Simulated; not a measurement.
# Mg2B: a trial structure relaxed, part 2 of 4

Where does Mg2B go from the start given, cubic Laves (C15) type (Fd-3m, No. 227)?

DFT PBE, scalar-relativistic, plane waves, PAW. The steps go on from the part before.

## (4) Full relaxation (candidate A)

input.yaml

```yaml
crystal:
  lattice:
    - [0.0, 3.8533615716, 3.8533615716]
    - [3.8533615716, 0.0, 3.8533615716]
    - [3.8533615716, 3.8533615716, 0.0]
  atoms:
    - { symbol: Mg, position: [0.125, 0.125, 0.125] }
    - { symbol: Mg, position: [0.625, 0.125, 0.125] }
    - { symbol: Mg, position: [0.125, 0.125, 0.625] }
    - { symbol: Mg, position: [0.125, 0.625, 0.125] }
    - { symbol: B, position: [0.5, 0.5, 0.5] }
    - { symbol: B, position: [0.75, 0.75, 0.75] }
basis:
  ecutwfc: 420
kpoints:
  mp_grid: { grid: [8, 8, 8] }
hamiltonian:
  xc: pbe
scf:
  occupations: { method: gaussian, width: 0.1 }
output:
  forces: true
  stress: true
  eigenvalues: true
  write_density: true
  write_potential: true
  elf: true
  volumetric_format: npy
relax:
  adjacent_minimum: "off"
  f_tol: 0.01
  max_steps: 80
  cell: { stress_tol: 0.05 }
```

The run is started by

```bash
$ dft run input.yaml --threads 1 --pin off --max-ram 2560MiB --backend cpu --events-out ev --progress --plain --runs-dir out
```

The log of the run:

```text
Warning: RAYON_NUM_THREADS=1 ignored (pool sized by the plan → 1); use --threads N
Engine: dft, x86_64-unknown-linux-gnu
Pseudopotentials: kind: paw
Pseudopotential: Mg, paw, valence charge 10, recommended cutoff 420 eV (normal), Mg.paw
Pseudopotential: B, paw, valence charge 3, recommended cutoff 420 eV (normal), B.paw
Functional definition: PBE
  parameter kappa = 0.804
  parameter beta = 0.06672455060314922
  exchange = pbe_x(kappa = kappa, mu = beta*pi^2/3)
  correlation = pbe_c(beta = beta)
Crystal: 6 atoms, lattice volume = 114.432 Å³
Basis set: ecut = 420 eV, 2229 PW (Γ), exchange–correlation on 80×80×80 points (8 copies of the dense FFT grid, shifted against one another)
Bands: 29, of which v1, the nominal top of the filled ones, is band 23 counted from 1 (22 counted from 0)
Symmetry: 48 space group operations
Space group: Fd-3m (ITA 227), of the structure as read, at distance tolerance 4.9e-5 Å
k-points: 29 of 512
Non-local potential: Mg, projectors of the file, l = 0: 3, l = 1: 2, l = 2: 1
Non-local potential: B, projectors of the file, l = 0: 2, l = 1: 2, l = 2: 1
PAW form: soft (Blöchl's): semilocal exchange-correlation on the pseudo side does not see the compensation charge
PAW one-centre angular grid: Mg, 110 points (default); XC on 64 Gauss nodes
PAW one-centre angular grid: B, 110 points (default); XC on 64 Gauss nodes
Initial density: superposition of atomic densities (neutral atoms: chi_scale 0, normalization atom), corrected by the library's trained network
Initial wavefunctions: pseudopotential atomic-orbital guess
Functional: x = pbe(κ = 0.804, μ = 0.2195149727645171), c = pbe(β = 0.06672455060314922)
SCF iter   1: F=—  HF=-7998.899154 eV  |F-HF|=—  |Δ(HF+E_count)|=         —  Δρ=1.44e-3  dr2=4.17e-3  ethr=1.77e-3  ⟨swp⟩=5.9  Hψ=3815  notcnv=0
preconditioner: auto → Kerker (q_TF=auto, 2.344 Å⁻¹)  [metal: Δε(μ)=0.016 eV  Ē_g=5.378 eV  σ=0.100 eV  W_gap=0.09  n_scr=26 (ndim 8)  ℏωp=13.0 eV  f_vac=0.000  D(μ)=1.39/eV (n_scr^D=8)]
SCF iter   2: F=—  HF=-7998.898493 eV  |F-HF|=—  |Δ(HF+E_count)|=   6.61e-4  Δρ=1.00e-3  dr2=2.26e-3  ethr=9.06e-6  ⟨swp⟩=1.2  Hψ=1135  notcnv=0
SCF iter   3: F=—  HF=-7998.897963 eV  |F-HF|=—  |Δ(HF+E_count)|=   5.29e-4  Δρ=1.69e-4  dr2=4.63e-5  ethr=4.92e-6  ⟨swp⟩=2.0  Hψ=973  notcnv=0
SCF iter   4: F=—  HF=-7998.897948 eV  |F-HF|=—  |Δ(HF+E_count)|=   1.59e-5  Δρ=6.74e-5  dr2=6.32e-6  ethr=1.01e-7  ⟨swp⟩=2.0  Hψ=1017  notcnv=0
SCF iter   5: F=—  HF=-7998.897947 eV  |F-HF|=—  |Δ(HF+E_count)|=   4.44e-7  Δρ=1.65e-5  dr2=8.42e-7  ethr=1.37e-8  ⟨swp⟩=2.0  Hψ=1014  notcnv=0
SCF iter   6: F=-7998.897947 eV  HF=-7998.897947 eV  |F-HF|=3.84e-8  |Δ(HF+E_count)|=   1.01e-7  Δρ=4.78e-6  dr2=4.68e-8  ethr=2.17e-10  ⟨swp⟩=9.2  Hψ=5197  notcnv=0
SCF 1 converged in 6 iterations: F = -7998.897947 eV  dr2 = 4.68e-8
relax step   1: F+E_penalty+E_count = -7998.89794700 eV  Δ(F+E_penalty+E_count) = +0.000e0 eV  max|allowed force component| = 1.195e-17 eV/Å  Δτ_max = 0.0000 Å  P = -0.505 GPa  Ω = 114.432 Å³  (6 SCF iters, dr2 threshold 1.00e-7 eV, accepted)
Crystal: 6 atoms, lattice volume = 113.150 Å³
Initial density: handed on by an earlier stage of this run
Initial wavefunctions: those handed on with the density
iter 1 solved again at ethr=4.05e-7 eV; its pass at ethr=3.10e-3 eV (dr2=1.86e-4 eV) is discarded
SCF iter   1: F=—  HF=-7998.900588 eV  |F-HF|=—  |Δ(HF+E_count)|=         —  Δρ=2.76e-4  dr2=1.85e-4  ethr=4.05e-7  ⟨swp⟩=2.0  Hψ=3941  notcnv=0
preconditioner: auto → Kerker (q_TF=auto, 2.348 Å⁻¹)  [metal: Δε(μ)=0.026 eV  Ē_g=5.415 eV  σ=0.100 eV  W_gap=0.15  n_scr=26 (ndim 8)  ℏωp=13.1 eV  f_vac=0.000  D(μ)=1.37/eV (n_scr^D=8)]
SCF iter   2: F=—  HF=-7998.900534 eV  |F-HF|=—  |Δ(HF+E_count)|=   5.36e-5  Δρ=1.79e-4  dr2=7.10e-5  ethr=4.02e-7  ⟨swp⟩=1.0  Hψ=843  notcnv=0
SCF iter   3: F=—  HF=-7998.900511 eV  |F-HF|=—  |Δ(HF+E_count)|=   2.33e-5  Δρ=3.52e-5  dr2=2.49e-6  ethr=1.54e-7  ⟨swp⟩=2.0  Hψ=975  notcnv=0
SCF iter   4: F=-7998.900510 eV  HF=-7998.900510 eV  |F-HF|=1.60e-8  |Δ(HF+E_count)|=   6.46e-7  Δρ=7.14e-6  dr2=7.04e-8  ethr=1.30e-9  ⟨swp⟩=9.0  Hψ=5700  notcnv=0
SCF 2 converged in 4 iterations: F = -7998.900510 eV  dr2 = 7.04e-8
relax step   2: F+E_penalty+E_count = -7998.90051037 eV  Δ(F+E_penalty+E_count) = -2.563e-3 eV  max|allowed force component| = 2.086e-16 eV/Å  Δτ_max = 0.0000 Å  P = -0.078 GPa  Ω = 113.150 Å³  energy of the carried Pulay correction = +2.162e-4 eV  (4 SCF iters, dr2 threshold 6.00e-7 eV, accepted)
Crystal: 6 atoms, lattice volume = 112.919 Å³
iter 1 solved again at ethr=1.40e-8 eV; its pass at ethr=3.10e-3 eV (dr2=6.43e-6 eV) is discarded
SCF iter   1: F=—  HF=-7998.900612 eV  |F-HF|=—  |Δ(HF+E_count)|=         —  Δρ=5.14e-5  dr2=6.45e-6  ethr=1.40e-8  ⟨swp⟩=2.0  Hψ=3921  notcnv=0
preconditioner: auto → Kerker (q_TF=auto, 2.349 Å⁻¹)  [metal: Δε(μ)=0.027 eV  Ē_g=5.422 eV  σ=0.100 eV  W_gap=0.15  n_scr=26 (ndim 8)  ℏωp=13.1 eV  f_vac=0.000  D(μ)=1.37/eV (n_scr^D=8)]
SCF iter   2: F=—  HF=-7998.900605 eV  |F-HF|=—  |Δ(HF+E_count)|=   7.23e-6  Δρ=3.38e-5  dr2=2.62e-6  ethr=1.40e-8  ⟨swp⟩=1.0  Hψ=841  notcnv=0
SCF iter   3: F=—  HF=-7998.900604 eV  |F-HF|=—  |Δ(HF+E_count)|=   8.18e-7  Δρ=6.24e-6  dr2=7.64e-8  ethr=5.69e-9  ⟨swp⟩=2.0  Hψ=979  notcnv=0
SCF iter   4: F=-7998.900604 eV  HF=-7998.900604 eV  |F-HF|=2.94e-10  |Δ(HF+E_count)|=   1.83e-8  Δρ=1.32e-6  dr2=2.15e-9  ethr=3.28e-11  ⟨swp⟩=7.0  Hψ=4113  notcnv=0
SCF 3 converged in 4 iterations: F = -7998.900604 eV  dr2 = 2.15e-9
relax step   3: F+E_penalty+E_count = -7998.90060436 eV  Δ(F+E_penalty+E_count) = -9.400e-5 eV  max|allowed force component| = 1.426e-16 eV/Å  Δτ_max = 0.0000 Å  P = +0.002 GPa  Ω = 112.919 Å³  energy of the carried Pulay correction = +2.553e-4 eV  (4 SCF iters, dr2 threshold 1.51e-8 eV, accepted)
Initial wavefunctions: pseudopotential atomic-orbital guess (no wavefunctions were taken with the density)
iter 1 solved again at ethr=1.08e-7 eV; its pass at ethr=3.10e-3 eV (dr2=4.98e-5 eV) is discarded
SCF iter   1: F=—  HF=-7998.900374 eV  |F-HF|=—  |Δ(HF+E_count)|=         —  Δρ=8.07e-6  dr2=1.06e-8  ethr=1.08e-7  ⟨swp⟩=3.0  Hψ=5711  notcnv=0
eigensolver tolerance schedule: the retry pair's looser diagonalisation over-reported the residual by 4704.02 of it (diagonalisation noise at 0.20 of the residual, at the tolerance the schedule requests for it); recorded, not acted on — ethr = c·dr2/N_el stays at c = 1.0e-1
SCF iter   2: F=—  HF=-7998.900369 eV  |F-HF|=—  |Δ(HF+E_count)|=   5.10e-6  Δρ=4.38e-6  dr2=3.25e-9  ethr=2.30e-11  ⟨swp⟩=2.8  Hψ=1575  notcnv=0
SCF iter   3: F=—  HF=-7998.900369 eV  |F-HF|=—  |Δ(HF+E_count)|=   4.02e-8  Δρ=5.92e-7  dr2=2.73e-10  ethr=7.07e-12  ⟨swp⟩=2.0  Hψ=1064  notcnv=0
SCF iter   4: F=-7998.900369 eV  HF=-7998.900369 eV  |F-HF|=0.00e0  |Δ(HF+E_count)|=  3.66e-10  Δρ=1.53e-7  dr2=3.10e-11  ethr=1.00e-12  ⟨swp⟩=6.5  Hψ=3591  notcnv=0
SCF 4 converged in 4 iterations: F = -7998.900369 eV  dr2 = 3.10e-11
relax step   4: F+E_penalty+E_count = -7998.90036913 eV  Δ(F+E_penalty+E_count) = +2.352e-4 eV  max|allowed force component| = 1.388e-16 eV/Å  Δτ_max = 0.0000 Å  P = -0.000 GPa  Ω = 112.919 Å³  stress off target by 4.73e-4 GPa  SCF on the basis re-selected at this cell (its energy is not comparable with the rows above)  (4 SCF iters)
basis re-selected at this cell: Δ(F+E_penalty+E_count) = +2.352e-4 eV, ΔP = -0.002 GPa vs the last step (what re-selecting the basis moved, of the pressure what is left beyond the Pulay correction that the steps carried, after the strain that the cell walked since its last selection, with what the two solves' SCF thresholds leave and, on support functions, any second-order correction that the steps lacked; it is no measure of the basis error at this ecutwfc). This SCF's stress stands 4.73e-4 GPa from its target on what of the cell is left free (relax.cell.stress_tol is 5.00e-2 GPa) and its largest allowed force component is 1.39e-16 eV/Å (relax.f_tol is 1.00e-2 eV/Å): within both
SCF converged after 4 iterations
Free energy (F): -7998.900369 eV
Harris-Foulkes:  -7998.900369 eV  (|F-HF|=0.00e0)
Internal energy: -7998.893495 eV  (E = F + TS)
E sigma→0 (E₀):  -7998.896932 eV
Entropy (-TS):   -0.006874 eV (-1.146 meV/atom)
Fermi energy:    5.422521 eV
--- Per-component energies (eV) ---
  E_band       = -1431.061335
  E_kinetic    = 370.078332
  E_local      = -6999.119252  (includes V_loc(G=0)·N_el)
  E_nonlocal   = 412.674790
  E_hartree    = 2556.062099
  E_xc         = -170.436091
  E_vxc        = -213.092159  (∫ρ·V_xc dr)
  E_paw        = -1324.679861  (= ΣΔE_a)
  E_vpaw       = -113.727058  (= ΣTr[D̂ρ^β])
  E_aug_tail   = -0.000017  (compensation charges beyond the density's cutoff)
  E_ewald      = -2843.473494
  E_smearing   = -0.006874  (= −TS)
  E_closure    = 0.000000  (closes the sum)
  Σ components = -7998.900369   (vs F -7998.900369, Δ=0.00e0)
--- Forces (eV/Å), atoms counted from 1 ---
  atom   1  Mg    -0.00000000     0.00000000    -0.00000000
  atom   2  Mg    -0.00000000    -0.00000000     0.00000000
  atom   3  Mg    -0.00000000     0.00000000    -0.00000000
  atom   4  Mg    -0.00000000     0.00000000     0.00000000
  atom   5  B      0.00000000     0.00000000     0.00000000
  atom   6  B     -0.00000000    -0.00000000    -0.00000000
  max |Σ_I F_I| component: 9.25e-18 eV/Å
--- Stress (GPa, compression-positive) ---
       -0.000473      -0.000000      -0.000000
       -0.000000      -0.000473      -0.000000
       -0.000000      -0.000000      -0.000473
  P = ⅓ Tr σ = -0.0005 GPa (-0.005 kbar)
--- Band table (eV; the first three rows and the last of 29) ---
  k-point 0: bands = ["-70.5857", "-70.5675", "-70.5675", "-70.5675", "-37.4287", "-37.3656", "-37.3656", "-37.3656", "-37.3479", "-37.3479", "-37.2973", "-37.2973", "-37.2973", "-37.2710", "-37.2710", "-37.2710", "-2.7951", "1.6472", "2.8459", "4.5421", "4.5421", "4.5421", "4.6835", "4.7536", "4.7536", "4.7536", "7.4231", "7.4231", "7.4231"]
  k-point 1: bands = ["-70.5852", "-70.5680", "-70.5675", "-70.5675", "-37.4249", "-37.3645", "-37.3640", "-37.3640", "-37.3470", "-37.3470", "-37.2991", "-37.2991", "-37.2973", "-37.2760", "-37.2717", "-37.2717", "-2.6879", "1.4573", "2.4680", "4.2185", "4.2369", "4.2369", "4.4219", "5.0784", "5.0784", "5.7930", "7.0402", "7.0402", "8.0331"]
  k-point 2: bands = ["-70.5838", "-70.5694", "-70.5675", "-70.5675", "-37.4154", "-37.3605", "-37.3605", "-37.3604", "-37.3436", "-37.3436", "-37.3046", "-37.3046", "-37.2973", "-37.2898", "-37.2732", "-37.2732", "-2.3704", "0.8008", "1.9484", "3.8117", "3.9779", "3.9779", "4.7834", "5.1598", "5.1598", "7.0144", "7.0646", "7.0646", "9.3766"]
  k-point 28: bands = ["-70.5766", "-70.5766", "-70.5675", "-70.5675", "-37.3704", "-37.3704", "-37.3481", "-37.3481", "-37.3280", "-37.3280", "-37.3269", "-37.3269", "-37.3069", "-37.3069", "-37.2834", "-37.2834", "-0.5094", "-0.5094", "0.7491", "0.7491", "4.6556", "4.6556", "4.6665", "4.6665", "7.7441", "7.7441", "9.0703", "9.0703", "9.6099"]
--- Relaxed structure (3 steps of the walk, 3 accepted, 1 SCFs on fresh bases) ---
  F+E_penalty+E_count = -7998.90036913 eV   max|allowed force component| = 1.388e-16 eV/Å   (the final SCF, on the basis selected at the relaxed cell)
  cell:  # Å, volume = 112.9194 Å³
    - [4.617680904811629e-34, 3.8363021523402594, 3.8363021523402594]
    - [3.8363021523402594, -2.3597941727347704e-33, 3.8363021523402594]
    - [3.8363021523402594, 3.8363021523402594, 4.776911280839616e-34]
  atoms:
    - { symbol: Mg, position: [0.125, 0.125, 0.125] }
    - { symbol: Mg, position: [0.6250000000000002, 0.125, 0.125] }
    - { symbol: Mg, position: [0.125, 0.125, 0.6250000000000002] }
    - { symbol: Mg, position: [0.125, 0.6250000000000002, 0.125] }
    - { symbol: B, position: [0.5, 0.5, 0.5] }
    - { symbol: B, position: [0.7500000000000001, 0.7500000000000001, 0.7500000000000001] }
```

It took 8.7 s on 1 thread of Intel Xeon 6975P-C (Granite Rapids), shared host; peak memory 0.46 GiB.

The steps of the relaxation:

| step | energy from step 1 (eV/cell) | largest force component (eV/Å) | pressure (GPa) | volume (Å³) |
| --- | --- | --- | --- | --- |
| 1 | 0.0000 | 0.0000 | -0.50 | 114.43 |
| 2 | -0.0026 | 0.0000 | -0.08 | 113.15 |
| 3 | -0.0027 | 0.0000 | 0.00 | 112.92 |
| 4 | -0.0024 | 0.0000 | 0.00 | 112.92 |

Step 1 is the start. Step 4 repeats the geometry before it on a plane-wave basis chosen anew for that cell, so its energy need not be comparable with the rows above.

Lengths and angles in the start's conventional setting:

|  | before | after | change |
| --- | --- | --- | --- |
| a (Å) | 7.707 | 7.673 | -0.4 % |
| b (Å) | 7.707 | 7.673 | -0.4 % |
| c (Å) | 7.707 | 7.673 | -0.4 % |
| volume (Å³/atom) | 19.07 | 18.82 | -1.3 % |
| shortest distance (Å) | 2.725 | 2.713 | -0.4 % |
| space group (0.01 Å) | Fd-3m | Fd-3m | same |

The run keeps the 48 symmetry operations of the start, so it could not have lowered the symmetry.

Axes a, b and c in the maps are those of this run's conventional cell (a, b, c = 7.673, 7.673, 7.673 Å).

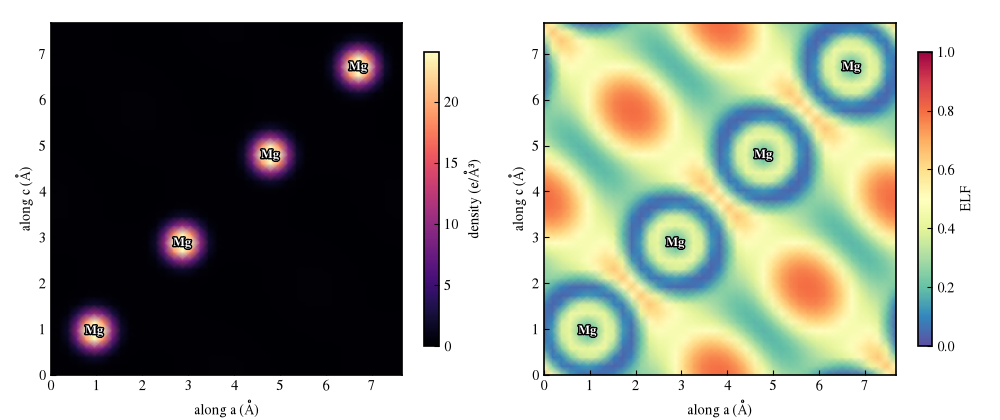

Density (left) and ELF (right) in a lattice plane of the grid's cell (edges 7.67 and 7.67 Å, at 0.125 of the third edge), which holds Mg. Only atoms in the plane are labelled; the density scale stops at 24.07 e/Å³. Both are smooth fields of the valence electrons: close to the nuclei they are not physical.

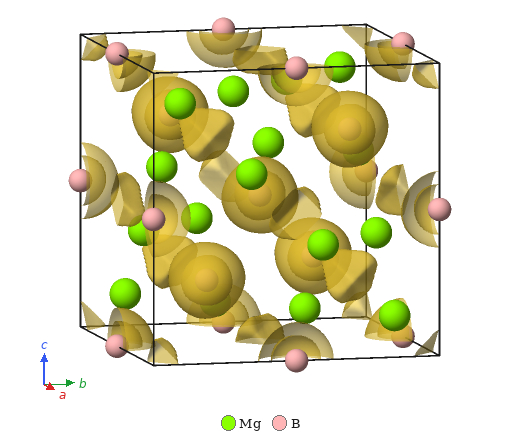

Surface of ELF = 0.78, drawn in one cell.

Maxima of ELF outside the ion cores: 0.92 between the atoms, 1.7 Å from Mg; 0.84 in the shell around B, 0.8 Å from B.

## (5) Changed: xc_grid 3, n_extra_bands 8

Changes to input.yaml since step 4:

```diff
@@ -14,2 +14,3 @@
   ecutwfc: 420
+  xc_grid: 3
 kpoints:
@@ -20,10 +21,7 @@
   occupations: { method: gaussian, width: 0.1 }
+  n_extra_bands: 8
 output:
   forces: true
+  eigenvalues: true
   stress: true
-  eigenvalues: true
-  write_density: true
-  write_potential: true
-  elf: true
-  volumetric_format: npy
 relax:
```

The run is started by

```bash
$ dft run input.yaml --threads 1 --pin off --max-ram 2560MiB --backend cpu --events-out ev --progress --plain --runs-dir out
```

The log of the run, cut to the lines that bear on the results:

```text
Warning: RAYON_NUM_THREADS=1 ignored (pool sized by the plan → 1); use --threads N
scf.n_extra_bands = 8 over 23 filled bands (N_el = 46.0): the run solves 31 bands
[...]
[... 4 set-up lines as earlier in the session ...]
[...]
Crystal: 6 atoms, lattice volume = 114.432 Å³
[...]
    - [3.836302096475483, 3.836302096475483, -3.885221175082888e-34]
  atoms:
    - { symbol: Mg, position: [0.12500000000000003, 0.12500000000000003, 0.12500000000000003] }
    - { symbol: Mg, position: [0.6250000000000002, 0.125, 0.125] }
    - { symbol: Mg, position: [0.12500000000000003, 0.12500000000000003, 0.6250000000000002] }
    - { symbol: Mg, position: [0.125, 0.6250000000000002, 0.125] }
    - { symbol: B, position: [0.5000000000000001, 0.5000000000000001, 0.5000000000000001] }
    - { symbol: B, position: [0.7500000000000001, 0.7500000000000001, 0.7500000000000001] }
```

It took 9.1 s on 1 thread of Intel Xeon 6975P-C (Granite Rapids), shared host; peak memory 0.51 GiB.

| run | ending | energy change | pressure (GPa) | gap (eV) | force (eV/Å) | cycles | time |
| --- | --- | --- | --- | --- | --- | --- | --- |
| step 4 | converged | 0 | 0.0 | 0.00 | 0.00 | - | 8.7 s |
| variant | converged | 0.0 meV/atom | 0.0 | 0.00 | 0.00 | - | 9.1 s |

Changing the numerical grids and band count leaves the energy as it was (0.0 meV/atom).

## (6) Stability test: the unmoved cell on a coarse mesh (candidate A)

input.yaml

```yaml
crystal:
  lattice:
    - [0.0, 3.8363021523, 3.8363021523]
    - [3.8363021523, 0.0, 3.8363021523]
    - [3.8363021523, 3.8363021523, 0.0]
  atoms:
    - { symbol: Mg, position: [0.125, 0.125, 0.125] }
    - { symbol: Mg, position: [0.625, 0.125, 0.125] }
    - { symbol: Mg, position: [0.125, 0.125, 0.625] }
    - { symbol: Mg, position: [0.125, 0.625, 0.125] }
    - { symbol: B, position: [0.5, 0.5, 0.5] }
    - { symbol: B, position: [0.75, 0.75, 0.75] }
basis:
  ecutwfc: 420
kpoints:
  mp_grid: { grid: [6, 6, 6] }
hamiltonian:
  xc: pbe
scf:
  occupations: { method: gaussian, width: 0.1 }
output:
  forces: true
  stress: true
  eigenvalues: true
```

The run is started by

```bash
$ dft run input.yaml --threads 1 --pin off --max-ram 2560MiB --backend cpu --events-out ev --progress --plain --runs-dir out
```

The log of the run, cut to the lines that bear on the results:

```text
[...]
SCF converged after 7 iterations
Free energy (F): -7998.792605 eV
[...]
E sigma→0 (E₀):  -7998.777227 eV
Entropy (-TS):   -0.030756 eV (-5.126 meV/atom)
Fermi energy:    5.355208 eV
[...]
--- Forces (eV/Å), atoms counted from 1 ---
  atom   1  Mg     0.00000000     0.00000000    -0.00000000
  atom   2  Mg     0.00000000    -0.00000000    -0.00000000
  atom   3  Mg     0.00000000    -0.00000000    -0.00000000
  atom   4  Mg     0.00000000    -0.00000000     0.00000000
  atom   5  B      0.00000000    -0.00000000     0.00000000
  atom   6  B      0.00000000     0.00000000     0.00000000
[...]
--- Stress (GPa, compression-positive) ---
       -0.022383       0.000000       0.000000
        0.000000      -0.022383      -0.000000
        0.000000      -0.000000      -0.022383
  P = ⅓ Tr σ = -0.0224 GPa (-0.224 kbar)
--- Band table (eV; the first three rows and the last of 16) ---
[...]
```

It took 1.3 s on 1 thread of Intel Xeon 6975P-C (Granite Rapids), shared host; peak memory 0.42 GiB.

(Continued in part 3 of 4.)
